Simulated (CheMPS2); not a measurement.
**DMRG/STO-6G run of BNH3Cl (SMILES NBCl)**

Aim: the vertical electron affinity of BNH3Cl at DMRG/STO-6G, from 2 runs. 

Program for the calculation: CheMPS2 1.8.12.

4 further runs of the same task are left out: 1 that didn't finish, 3 set aside as unsound or not needed.

## Step 1: The structure to begin with

BNH3Cl has 6 atoms, charge 0, and is taken as a singlet. As SMILES, `NBCl`. The coordinates come from a PBE0-D4/def2-TZVP relaxation.

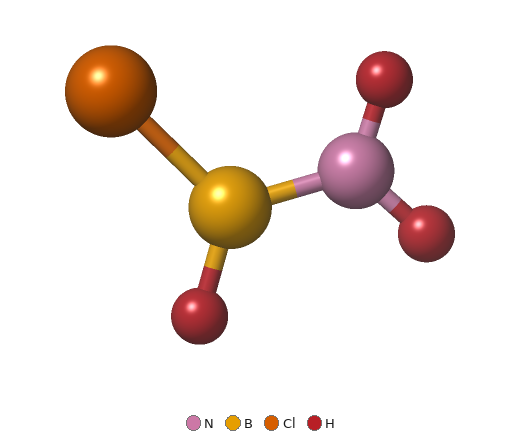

Viewed from a chosen angle; nitrogen pink, boron amber, chlorine orange, hydrogen red.

## Step 2: The energy at DMRG/STO-6G

Input file prepare.py:

```python
from pyscf import ao2mo, cc, dft, gto, mcscf, mp, scf
from pyscf.tools import fcidump

geom = "mol.xyz"
mol = gto.M(
    atom=geom,
    basis="sto-6g",
    verbose=3,
    max_memory=2000,
)
print("basis functions               : %d" % (mol.nao))
mf = scf.RHF(mol)
mf.conv_tol = 1e-10
mf.max_cycle = 200
mf.kernel()
if not mf.converged:
    mf = mf.newton().run(mf.mo_coeff, mf.mo_occ)
print("reference energy              : %.10f" % (mf.e_tot))
ref = mf
pt = mp.MP2(ref, frozen=7).run()
mycc = cc.CCSD(ref, frozen=7)
mycc.max_cycle = 150
mycc.kernel()
print("MP2 total energy              : %.10f" % (pt.e_tot))
if mycc.converged:
    print(f"E(CCSD)                       : {mycc.e_tot:.10f}")
    print("CCSD(T) total energy          : %.10f" % (mycc.e_tot + mycc.ccsd_t()))
    print("T1 diagnostic                 : %.4f" % (mycc.get_t1_diagnostic()))
ks = dft.RKS(mol, xc="pbe").set(conv_tol=1e-9, verbose=3).run()
if ks.converged:
    print("E(PBE)                        : %.8f" % (ks.e_tot))
ks = dft.RKS(mol, xc="blyp").set(conv_tol=1e-9, verbose=3).run()
if ks.converged:
    print("E(BLYP)                       : %.8f" % (ks.e_tot))
ks = dft.RKS(mol, xc="camb3lyp").set(conv_tol=1e-9, verbose=3).run()
if ks.converged:
    print(f"E(CAM-B3LYP)                  : {ks.e_tot:.8f}")
ks = dft.RKS(mol, xc="revpbe").set(conv_tol=1e-9, verbose=3).run()
if ks.converged:
    print("E(revPBE)                     : %.8f" % (ks.e_tot))
cas = mcscf.CASCI(mf, 15, 18)
h1, ecore = cas.get_h1eff()
fcidump.from_integrals("FCIDUMP", h1, cas.get_h2eff(), 15, 18, nuc=ecore, ms=0)
```

Input file chemps2.input:

```
FCIDUMP = FCIDUMP
GROUP = 0
MULTIPLICITY = 1
NELECTRONS = 18
IRREP = 0
EXCITATION = 0
SWEEP_STATES = 37, 75, 112, 150, 150
SWEEP_ENERGY_CONV = 1e-05, 1e-05, 1e-05, 1e-05, 1e-07
SWEEP_MAX_SWEEPS = 2, 2, 2, 2, 6
SWEEP_NOISE_PREFAC = 0.5, 0.05, 0.05, 0.005, 0.0
SWEEP_DVDSON_RTOL = 3e-05, 3e-05, 3e-05, 3e-05, 3e-06
NOCC = 0
NACT = 15
NVIR = 0
MOLCAS_FIEDLER = TRUE
PRINT_CORR = TRUE
TMP_FOLDER = .
```

The run is started by

```console
$ python prepare.py && chemps2 --file=chemps2.input
```

The log of the run:

```text
$ python prepare.py
basis functions               : 22
converged SCF energy = -538.715582626653
reference energy              : -538.7155826267
E(RMP2) = -538.812068728375  E_corr = -0.0964861017216898
E(SCS-RMP2) = -538.818694061006  E_corr = -0.103111434352572
E(CCSD) = -538.8377269777318  E_corr = -0.1221443510788453
MP2 total energy              : -538.8120687284
E(CCSD)                       : -538.8377269777
CCSD(T) correction = -0.00290259552362754
CCSD(T) total energy          : -538.8406295733
T1 diagnostic                 : 0.0170
converged SCF energy = -539.543672389524
E(PBE)                        : -539.54367239
converged SCF energy = -539.766784485372
E(BLYP)                       : -539.76678449
converged SCF energy = -539.8008752993
E(CAM-B3LYP)                  : -539.80087530
converged SCF energy = -539.755194853614
E(revPBE)                     : -539.75519485

[... 65 lines left out ...]
***     Minimum energy           = -538.754614013662
[... 46 lines left out ...]
***     Minimum energy           = -538.835848685705
[... 22 lines left out ...]
***     Maximum discarded weight = 4.9108501572583e-05
[... 28 lines left out ...]
***     Minimum energy           = -538.840260407195
[... 21 lines left out ...]
***     Minimum energy           = -538.840477645976
[... 22 lines left out ...]
***     Maximum discarded weight = 2.1597422460273e-05
[... 28 lines left out ...]
***     Minimum energy           = -538.840794997354
[... 21 lines left out ...]
***     Minimum energy           = -538.840797270059
[... 23 lines left out ...]
***     Maximum discarded weight during the last sweep     = 2.39735028367177e-05
[... 97 lines left out ...]
--------------------------------------------------------
Two-orbital mutual information = 0.5 * ( s1(i) + s1(j) - s2(i,j) ) * ( 1 - delta(i,j) )
Hamiltonian index order is used!

   Columns 1 to 8

    0           0.000310    0.003875    0.006730    0.001176    0.000657    0.002351    0.000196
    0.000310    0           0.000386    0.000515    0.000936    0.002671    0.000545    0.000137
    0.003875    0.000386    0           0.003487    0.007210    0.002221    0.003407    0.001317
[... 11 lines of this table left out ...]
    0.003875    0.000206    0.007608    0.009079    0.010901    0.001677    0.004581    0.002198

   Columns 9 to 15

    0.002183    0.003676    0.000728    0.022567    0.002046    0.003096    0.003875
    0.000191    0.000711    0.004752    0.000678    0.000540    0.000219    0.000206
    0.001815    0.006260    0.002866    0.010097    0.005982    0.014578    0.007608
[... 11 lines of this table left out ...]
    0.003390    0.008835    0.001577    0.003502    0.003590    0.002051    0

--------------------------------------------------------
```

Run time: 2.5 min. Hardware: 1 thread of Arm Neoverse N1, shared host; peak memory 0.21 GiB.

## Step 3: The doublet anion: a single-point energy at DMRG/STO-6G

Input file integrals.py:

```python
from pyscf import ao2mo, cc, dft, gto, mcscf, mp, scf
from pyscf.tools import fcidump

mol = gto.M(atom="""
N     -0.395600    -0.007800    -0.658000
B      0.369600    -0.158900     0.483700
Cl     0.529900     1.189300     1.616000
H     -0.511800    -0.749300    -1.326600
H     -0.878600     0.844500    -0.888200
H      0.928800    -1.181900     0.727100
""", basis="sto-6g", charge=-1, spin=1, verbose=3)
print("basis functions = %d" % (mol.nao))
mf = scf.ROHF(mol)
mf.conv_tol = 1e-10
mf.max_cycle = 200
mf.kernel()
if not mf.converged:
    mf = mf.newton().run(mf.mo_coeff, mf.mo_occ)
print("E(HF) = %.10f" % (mf.e_tot))
ref = scf.UHF(mol).run(mf.make_rdm1(), conv_tol=1e-10)
pt = mp.MP2(ref, frozen=7).run()
mycc = cc.CCSD(ref, frozen=7)
mycc.max_cycle = 150
mycc.kernel()
print("E(MP2) = %.10f" % (pt.e_tot))
if mycc.converged:
    print("CCSD total energy = %.10f" % (mycc.e_tot))
    print(f"CCSD(T) total energy = {mycc.e_tot + mycc.ccsd_t():.10f}")
ks = dft.UKS(mol, xc="pbe").set(conv_tol=1e-9, verbose=3).run(mf.make_rdm1())
if ks.converged:
    print(f"E(PBE) = {ks.e_tot:.8f}")
ks = dft.UKS(mol, xc="blyp").set(conv_tol=1e-9, verbose=3).run(mf.make_rdm1())
if ks.converged:
    print("E(BLYP) = %.8f" % (ks.e_tot))
ks = dft.UKS(mol, xc="camb3lyp").set(conv_tol=1e-9, verbose=3).run(mf.make_rdm1())
if ks.converged:
    print("E(CAM-B3LYP) = %.8f" % (ks.e_tot))
ks = dft.UKS(mol, xc="revpbe").set(conv_tol=1e-9, verbose=3).run(mf.make_rdm1())
if ks.converged:
    print("E(revPBE) = %.8f" % (ks.e_tot))
occ_no, mo = mcscf.addons.make_natural_orbitals(cc.CCSD(mf.to_uhf(), frozen=7).run())
mf.mo_coeff = mo
cas = mcscf.CASCI(mf, 15, 19)
h1, ecore = cas.get_h1eff()
fcidump.from_integrals("FCIDUMP", h1, cas.get_h2eff(), 15, 19, nuc=ecore, ms=1)
```

Input file dmrg.input:

```
FCIDUMP = FCIDUMP
GROUP = 0
MULTIPLICITY = 2
NELECTRONS = 19
IRREP = 0
EXCITATION = 0
SWEEP_STATES = 75, 150, 300, 300
SWEEP_ENERGY_CONV = 1e-04, 1e-04, 1e-04, 1e-06
SWEEP_MAX_SWEEPS = 4, 4, 2, 6
SWEEP_NOISE_PREFAC = 0.05, 0.05, 0.005, 0.0
SWEEP_DVDSON_RTOL = 1e-04, 1e-04, 1e-04, 1e-05
NOCC = 0
NACT = 15
NVIR = 0
MOLCAS_FIEDLER = TRUE
PRINT_CORR = FALSE
TMP_FOLDER = .
```

The run is started by

```console
$ python integrals.py && chemps2 --file=dmrg.input
```

The log of the run:

```text
$ python integrals.py
[... 13 lines left out ...]
converged SCF energy = -539.52518886751  <S^2> = 0.75187331  2S+1 = 2.0018724
[... 105 lines left out ...]
***     Maximum discarded weight = 1.58394906142324e-05
[... 22 lines left out ...]
***     Maximum discarded weight = 7.11030915043318e-05
[... 21 lines left out ...]
***     Maximum discarded weight = 7.1601687675383e-05
[... 28 lines left out ...]
***     Minimum energy           = -538.563320726062
[... 22 lines left out ...]
***     Maximum discarded weight = 1.6940374099967e-06
[... 21 lines left out ...]
***     Maximum discarded weight = 5.74398711412728e-06
[... 29 lines left out ...]
***     Maximum discarded weight during the last sweep     = 5.73487600293017e-06
******************************************************************
```

Wall time 3.8 min (1 thread of Arm Neoverse N1, shared host); peak memory 0.2 GiB.

## Step 4: What came out

At DMRG/STO-6G, 7 core orbitals frozen:

| quantity | value |
| --- | --- |
| run 1, DMRG/STO-6G: total energy | -538.84080 Eh |
| run 1, DMRG/STO-6G: T1 diagnostic of the CCSD step | 0.017 |
| doublet anion: total energy | -538.56357 Eh |
| vertical electron affinity (to the doublet anion) | -7.544 eV |

**Reading.** The anion lies 7.54 eV (174 kcal/mol) above the neutral: the electron isn't bound at this level, and such a value depends on the basis. Without diffuse functions anions come out too high. In a minimal basis such a difference can be off by several eV, whatever the method.
